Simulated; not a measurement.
# Bond angles in 55SiO₂–25B₂O₃–10CaO–10K₂O (mol %) glass

A 55SiO₂–25B₂O₃–10CaO–10K₂O (mol %) glass at 2.50 g/cm³. 68 atoms were held at 3000 K as a melt, then quenched to 300 K at 20 K/ps, with Guillot and Sator's pair potential (2007) with the boron terms of Wang and co-workers (2018), and the energy was minimised.

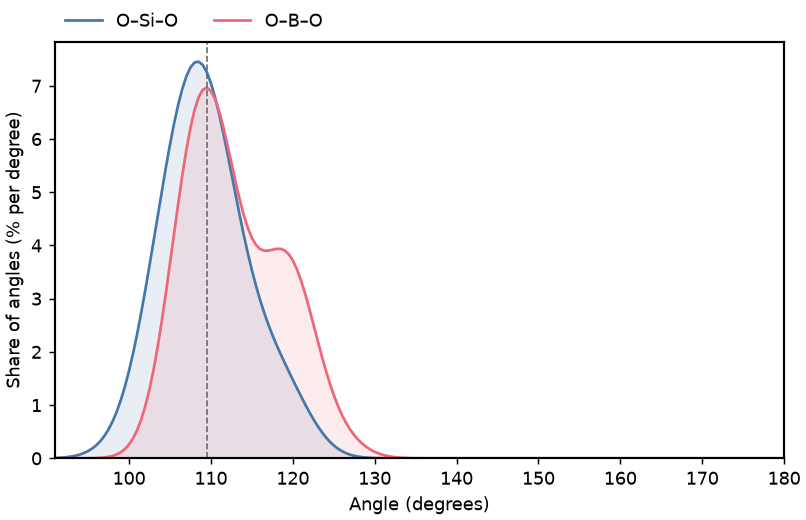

The O–Si–O angles average 109.4° with a standard deviation of 4.7°; every Si atom has four neighbours, and a regular tetrahedron has 109.5° (dashed). The O–B–O angles average 112.9° with a standard deviation of 5.3°; 5 of the 10 B atoms have three neighbours and 5 four, counted to 1.9 Å. The curves are smoothed by 3°.

Unless a measurement is named, the values are calculated.

The run (SCF, RPBE, K4Ca2Si11B10O41, 68 atoms, k-mesh 1×1×1, cutoff 420 eV) took 8.8 s on 4 threads of Arm Neoverse V1, shared host.
